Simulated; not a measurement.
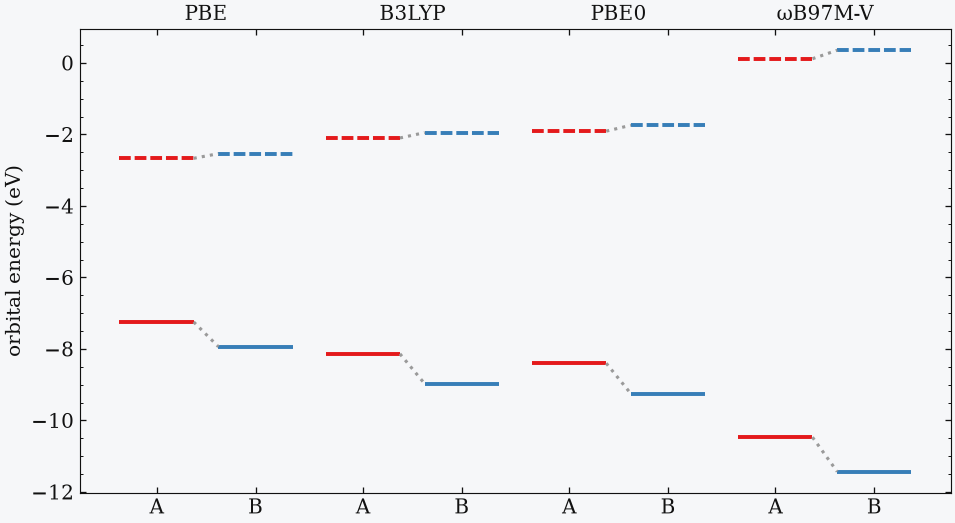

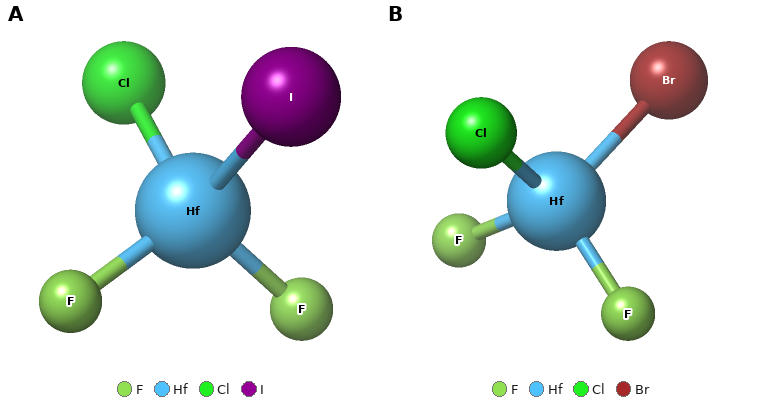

One change: A, HfIClF₂ (SMILES [F][Hf]([F])([Cl])[I]), becomes B, HfBrClF₂ (SMILES [F][Hf]([F])([Cl])[Br]). I on Hf is replaced by Br. HOMO (solid) and LUMO (dashed) computed in def2-TZVPP at PBE0-D4/def2-TZVP geometries, both minima by their frequencies, gas phase. Empty levels above zero depend strongly on the basis.

> What does the change do to HOMO and LUMO?

PBE: the HOMO falls by 0.69 eV, the LUMO rises by 0.13 eV, and the separation goes from 4.58 to 5.40 eV. B3LYP: the HOMO falls by 0.84 eV, the LUMO rises by 0.15 eV, and the separation goes from 6.04 to 7.03 eV. PBE0: the HOMO falls by 0.86 eV, the LUMO rises by 0.17 eV, and the separation goes from 6.49 to 7.51 eV. ωB97M-V: the HOMO falls by 0.96 eV, the LUMO rises by 0.24 eV, and the separation goes from 10.59 to 11.79 eV.

> Do the functionals agree on the effect?

They agree on the direction for both levels; the HOMO shift lies between −0.96 and −0.69 eV and the LUMO shift between 0.13 and 0.24 eV, while the separations themselves differ by up to 6.4 eV between functionals.

Known limits of this run: core potentials past krypton; spin-orbit coupling is left out, and with I and Hf it can shift these values.
